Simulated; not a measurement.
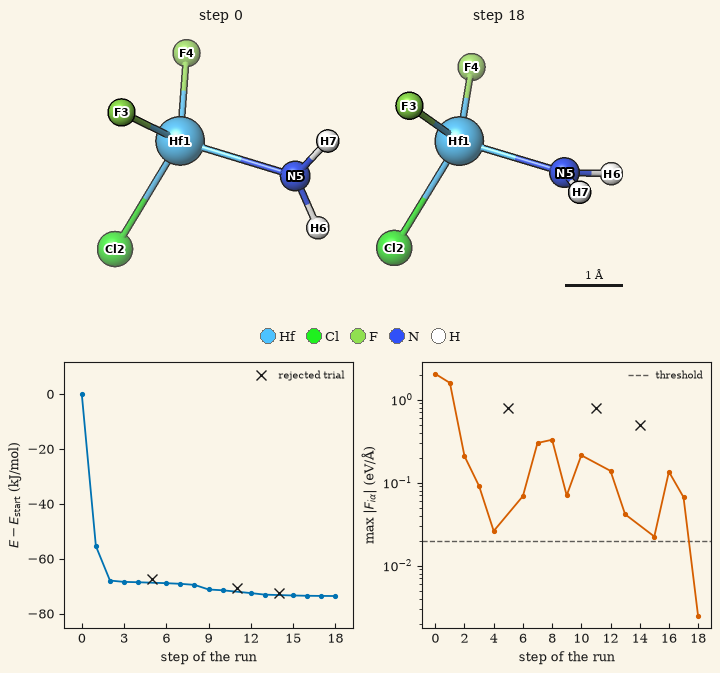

First and last geometry of a relaxation of HfNH2ClF2, with the history of the run. Style: ball-and-stick. Shown at a tilt.

The run prepares the start of a later molecular dynamics calculation, from a guessed geometry.

All numbers below come from an electronic-structure code, RKS PBE-D4/def2-SVP.

Input
```yaml
crystal:
  periodic: [false, false, false]
  atoms:
    - { symbol: Hf, position_ang: [0.0, 0.0, 0.0] }
    - { symbol: Cl, position_ang: [0.0, 0.0, 2.52] }
    - { symbol: F, position_ang: [1.8671, 0.0, -0.6593] }
    - { symbol: F, position_ang: [-0.9326, 1.6157, -0.6593] }
    - { symbol: "N", position_ang: [-1.0409, -1.8034, -0.7359] }
    - { symbol: H, position_ang: [-1.5759, -2.4197, -0.0595] }
    - { symbol: H, position_ang: [-1.0055, -2.0526, -1.7656] }
basis:
  gaussian: { orbitals: def2-SVP }
hamiltonian:
  xc: pbe
  dispersion: d4
relax:
  f_tol: 0.02
  max_steps: 40
```

Run as
```bash
dft run input.yaml --threads 2 --pin off --max-ram 3072MiB --backend cpu --events-out ev --progress --plain --runs-dir out
```

Question: Did the run converge, and what did it change?

Answer: It converged. Over 15 accepted moves (18 points after the start) the energy falls by 73.6 kJ/mol. Largest force component: 2 eV/Å at the start, 0.0024 eV/Å at the end. The line search rejected the trial steps at points 5, 11, 14 of the run, counted from 0. The largest moves after the best rigid fit, 1.05 Å, are those of H6 and H7. Largest moves by element: H 1.05 Å, F 0.32 Å, Cl 0.30 Å, N 0.17 Å, Hf 0.02 Å. Near-neighbour distances that change, for instance: Hf1–N5 2.208 → 2.018 Å, Hf1–Cl2 2.520 → 2.375 Å, Hf1–F3 1.980 → 1.919 Å, N5–H6 1.060 → 1.027 Å. Bond angles that change, for instance: H6–N5–H7 120.0° → 108.4°, Hf1–N5–H6 120.0° → 125.8°, F3–Hf1–F4 109.5° → 115.3°. Among other motions, groups turn about Hf1–N5 by about 80°. The run took 30 s on 2 threads of Intel(R) Xeon(R) 6975P-C (Granite Rapids), on a shared host, peak memory 0.21 GiB.
